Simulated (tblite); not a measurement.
# CH4BF2N (SMILES NBC(F)F): GFN1-xTB

What is the vertical singlet–triplet gap of CH4BF2N at GFN1-xTB? Input form: an ASE script.

The results are computed with tblite 0.8.0.

33 further runs of the same task are left out: 33 set aside as unsound or not needed.

### Step 1. Starting point

The species is CH4BF2N (9 atoms), meant as a singlet with charge 0. As SMILES, `NBC(F)F`. The coordinates come from a GFN2-xTB relaxation. This is one conformer, not always the lowest.

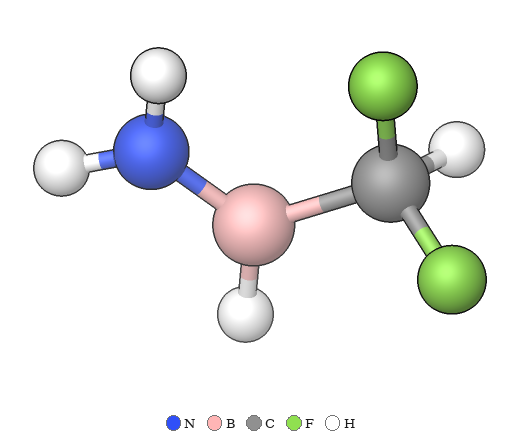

Viewed from a chosen angle; nitrogen blue, boron pink, carbon grey, fluorine green, hydrogen white.

### Step 2. Energy and gradient at GFN1-xTB

The input, xtb_job.py:

```python
import json
import numpy as np
from ase import Atoms
from tblite.ase import TBLite
from ase.units import kJ, mol as mol_
from ase.units import Debye

mol = Atoms(
    symbols=["N", "B", "C", "F", "F", "H", "H", "H", "H"],
    positions=[
        [0.068370, 0.747090, 1.218010],
        [-0.373490, -0.320250, 0.485220],
        [0.042810, -0.383020, -1.071270],
        [0.956890, 0.582900, -1.414650],
        [0.626590, -1.570410, -1.415280],
        [-0.134350, 0.894360, 2.192620],
        [0.661860, 1.462920, 0.827130],
        [-1.039610, -1.162950, 0.939170],
        [-0.809060, -0.250670, -1.760950],
    ],
)
start = mol.get_positions()

mol.calc = TBLite(method="GFN1-xTB", accuracy=0.1, spin_polarization=1.0)
print(f"E: {mol.get_potential_energy() / (kJ / mol_):.6f} kJ/mol")
print(f"Dipole: {np.linalg.norm(mol.get_dipole_moment()) / Debye:.4f} D")
for a, q in zip(mol, mol.get_charges()):
    print(f"{a.symbol}{a.index + 1} {q:+.4f}")
print("Forces (eV/angstrom):")
for a, F in zip(mol, mol.get_forces()):
    print(f"{a.symbol:<2} {F[0]:11.6f} {F[1]:11.6f} {F[2]:11.6f}")
json.dump(dict(energy=mol.get_potential_energy(), forces=mol.get_forces().tolist(), dipole=mol.get_dipole_moment().tolist(), charges=mol.get_charges().tolist(),
               symbols=mol.get_chemical_symbols(), start=start.tolist(), final=mol.positions.tolist()), open("results.json", "w"))
```

Launch:

```console
python xtb_job.py
```

The program printed:

```text
------------------------------------------------------------
  cycle        total energy    energy error   density error
------------------------------------------------------------
      1     -19.07858959158  -1.9200197E+01   4.0196482E-01
      2     -19.19523526789  -1.1664568E-01   2.2170737E-01
      3     -19.19818367388  -2.9484060E-03   7.6549228E-02
      4     -19.19821239831  -2.8724430E-05   6.7313171E-03
      5     -19.19828696092  -7.4562613E-05   2.1344618E-03
      6     -19.19829149712  -4.5361967E-06   4.1836023E-04
      7     -19.19829172742  -2.3030157E-07   4.1387985E-05
      8     -19.19829172987  -2.4460611E-09   7.2346454E-06
      9     -19.19829173000  -1.3136514E-10   1.3874355E-06
------------------------------------------------------------

 total:                                   0.010 sec
E: -50405.108002 kJ/mol
Dipole: 3.9469 D
N1 -0.4253
B2 +0.2447
C3 +0.3586
F4 -0.2930
F5 -0.2826
H6 +0.2189
H7 +0.2273
H8 -0.0786
H9 +0.0299
Forces (eV/angstrom):
N     0.223376    0.574496    0.352170
B     0.262199   -0.217373   -0.746124
C     0.260267   -0.014421   -0.098050
F    -0.235183   -0.062114    0.228740
F    -0.198406    0.137397    0.177782
H    -0.018418   -0.070180   -0.096162
H    -0.058209   -0.106578   -0.029912
H    -0.242186   -0.240870    0.192308
H     0.006560   -0.000359    0.019248
```

It took 0.37 s on 1 thread of Intel Xeon at 2.50GHz (Skylake/Cascade Lake), shared host.

### Step 3. The triplet

The input, start.xyz:

```xyz
9

N      0.068370     0.747090     1.218010
B     -0.373490    -0.320250     0.485220
C      0.042810    -0.383020    -1.071270
F      0.956890     0.582900    -1.414650
F      0.626590    -1.570410    -1.415280
H     -0.134350     0.894360     2.192620
H      0.661860     1.462920     0.827130
H     -1.039610    -1.162950     0.939170
H     -0.809060    -0.250670    -1.760950
```

The input, calc.py:

```python
import json
import numpy as np
from ase.io import read
from tblite.ase import TBLite
from ase.units import kcal, mol as mol_
from ase.units import Debye

molecule = read("start.xyz")
start = molecule.get_positions()

molecule.calc = TBLite(
    method="GFN1-xTB",
    multiplicity=3,
    accuracy=0.1,
    spin_polarization=1.0,
)
print(f"E: {molecule.get_potential_energy() / (kcal / mol_):.6f} kcal/mol")
print(f"Dipole: {np.linalg.norm(molecule.get_dipole_moment()) / Debye:.4f} D")
for a, q in zip(molecule, molecule.get_charges()):
    print(f"{a.symbol}{a.index + 1} {q:+.4f}")
print("Forces (eV/angstrom):")
for a, F in zip(molecule, molecule.get_forces()):
    print(f"{a.symbol:<2} {F[0]:11.6f} {F[1]:11.6f} {F[2]:11.6f}")
json.dump(dict(energy=molecule.get_potential_energy(), forces=molecule.get_forces().tolist(), dipole=molecule.get_dipole_moment().tolist(), charges=molecule.get_charges().tolist(),
               symbols=molecule.get_chemical_symbols(), start=start.tolist(), final=molecule.positions.tolist()), open("results.json", "w"))
```

Launch:

```console
python calc.py
```

The program printed:

```text
------------------------------------------------------------
  cycle        total energy    energy error   density error
------------------------------------------------------------
      1     -18.77717792630  -1.8898786E+01   4.8472450E-01
      2     -18.89615195260  -1.1897403E-01   3.0521043E-01
      3     -18.93939230665  -4.3240354E-02   2.1806743E-01
      4     -18.96985887740  -3.0466571E-02   9.0747804E-02
      5     -18.91957914905   5.0279728E-02   1.6606175E-01
      6     -18.97311009629  -5.3530947E-02   7.1982440E-02
      7     -18.98181104889  -8.7009526E-03   3.6686181E-02
      8     -18.98165645358   1.5459531E-04   3.9537016E-02
      9     -18.98531133317  -3.6548796E-03   5.1774345E-03
     10     -18.98537320872  -6.1875546E-05   1.4526462E-03
     11     -18.98537799527  -4.7865501E-06   5.9217047E-04
     12     -18.98537833002  -3.3475404E-07   4.3699425E-04
     13     -18.98537874218  -4.1216002E-07   1.2071125E-04
     14     -18.98537869837   4.3807312E-08   1.8647837E-04
     15     -18.98537878452  -8.6149075E-08   2.6561819E-06
     16     -18.98537878443   9.2263974E-11   6.1599685E-06
     17     -18.98537878453  -9.8246744E-11   6.4464928E-07
------------------------------------------------------------

 total:                                   0.021 sec
E: -11913.505053 kcal/mol
Dipole: 3.1815 D
N1 -0.3793
B2 -0.0417
C3 +0.4194
F4 -0.2501
F5 -0.2551
H6 +0.2187
H7 +0.2239
H8 +0.0195
H9 +0.0446
Forces (eV/angstrom):
N     2.239806    5.283497    3.483874
B    -1.582418   -3.947158   -3.382441
C     0.193279    0.387864   -0.322203
F    -0.643335   -0.391056    0.618069
F     0.069346   -0.417284   -0.153152
H     0.096586   -0.193467   -0.059171
H    -0.140843   -0.057368    0.000926
H    -0.329765   -0.516785   -0.161372
H     0.097343   -0.148245   -0.024530
```

Run time: 1.5 s. Hardware: 1 thread of Intel Xeon at 2.50GHz (Skylake/Cascade Lake), shared host.

### Step 4. What came out

At GFN1-xTB:

```
                                        quantity         value
                           singlet: total energy  -19.19829 Eh
                          singlet: dipole moment        3.95 D
               singlet: largest force on an atom    0.820 eV/Å
                           triplet: total energy  -18.98538 Eh
                          triplet: dipole moment        3.18 D
               triplet: largest force on an atom    6.713 eV/Å
vertical energy of the triplet above the singlet      5.794 eV
```

In words: At this shape the triplet lies 5.79 eV (134 kcal/mol) above the singlet. The largest force (singlet) is 0.82 eV/Å: the shape isn't a stationary point for this species at this level. Mulliken charges (triplet) run from -0.38 on N1 to +0.42 on C3.
